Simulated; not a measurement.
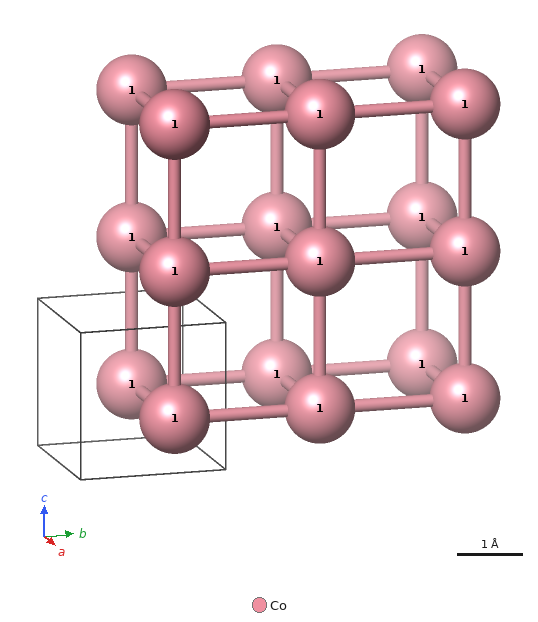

**Figure 1.** The structure (ball-and-stick view of the cell of the calculation, repeated 2 × 3 × 3, seen slightly off an axis; atoms are numbered from 1 in the order of the input). An atom can appear more than once, as a periodic image. Near neighbours in the periodic cell (some may lie outside the picture): Co has 6 Co at 2.34 Å.

**Single-point calculation of Co**

The run: single-point calculation of Co (Pm-3m, 1 atom in the cell). Method and program: DFT, PBE, plane waves, PAW.

The structure was made by a generator, so it may or may not be a known phase.

The input
```yaml
crystal:
  lattice:
    - [2.3404554595, 0.0, 0.0]
    - [0.0, 2.3404554595, 0.0]
    - [0.0, 0.0, 2.3404554595]
  atoms:
    - { symbol: Co, position: [0.5, 0.5, 0.5], spin: 2.0 }
basis:
  ecutwfc: 420
kpoints:
  mp_grid: { grid: [24, 24, 24] }
hamiltonian:
  xc: pbe
scf:
  occupations: { method: gaussian, width: 0.1 }
  max_iter: 75
output:
  forces: true
  eigenvalues: true
  stress: true
```

Run on 1 thread of Arm Neoverse N1, 98 GiB of memory available, shared host.

Run as:
```bash
dft run input.yaml --threads 1 --pin off --max-ram 2560MiB --backend cpu --events-out ev --progress --plain --runs-dir out
```

Output
```
Error: inconsistent input (magnetization.spin_polarized): false but per-atom `spin:`, `per_species`, `initial_magnetization`, `magnetic_field`, or `spin_locking` is set
```

What the run reported

- outcome: refused by the program
- space group (tolerance 0.01 Å): Pm-3m (221)

What went wrong

The input was spoiled on purpose: a moment without spin polarisation (`magnetization` and `crystal.atoms[0].spin`). The program refused the input: “inconsistent input (magnetization.spin_polarized): false but per-atom `spin:`, `per_species`, `initial_magnetization`, `magnetic_field`, or `spin_locking` is set”

Timing: the run behind this lasted 0.04 s of wall time on one thread of Arm Neoverse N1. The machine was shared, so the time is rough. The program was a development build.
